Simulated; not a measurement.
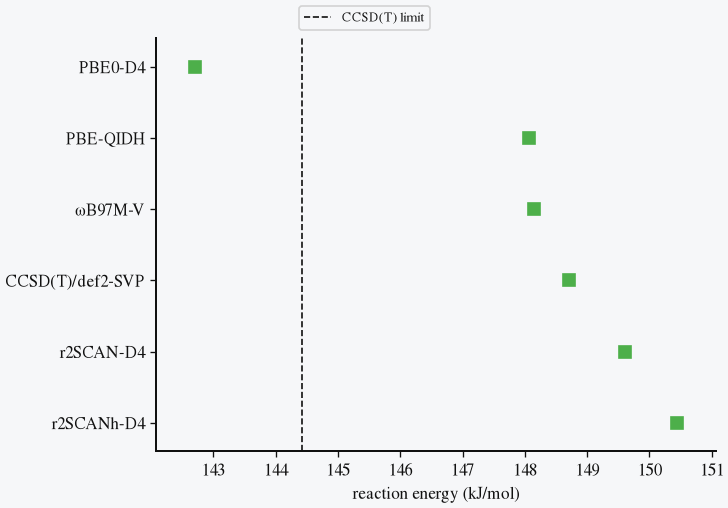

Electronic reaction energy of InH₂Cl ([Cl][InH2]) + CH₄BCl (CBCl) → CH₅BClIn (C[B](Cl)[InH2]) + HCl (Cl) (SMILES in brackets) at several levels (functionals in def2-TZVPP unless a basis is named), isolated molecules at PBE0-D4 triple-zeta geometries, minima by their frequencies, no zero-point or thermal terms. The line is frozen-core CCSD(T) at the basis limit (MP2 extrapolated from triple and quadruple zeta, plus CCSD(T) less MP2 in a smaller set). PBE-QIDH holds a correlation term that converges slowly with the basis, so part of the distance to the limit is basis error. No dispersion term is added to PBE-QIDH. The distance of CCSD(T)/def2-SVP to the limit includes basis error. Core potentials past Kr. The limit lies 4.0 kJ/mol from CCSD(T)/def2-TZVPP, so the line itself is uncertain by a part of that.

What range do the values span, the line included?

From 142.7 kJ/mol (PBE0-D4) to 150.4 kJ/mol (r2SCANh-D4).

What do zero-point energy and temperature add?

Zero-point change −7.9 kJ/mol; at 298.15 K and 1 bar the CCSD(T) limit plus thermal terms gives an enthalpy of reaction of 140.3 and a free energy of 142.6 kJ/mol (harmonic PBE0-D4 modes, ideal gas).

Caveats: outer-core shells are correlated without core-valence functions, which makes the correlated values less sure; spin-orbit coupling is left out, and with In it can shift these values.
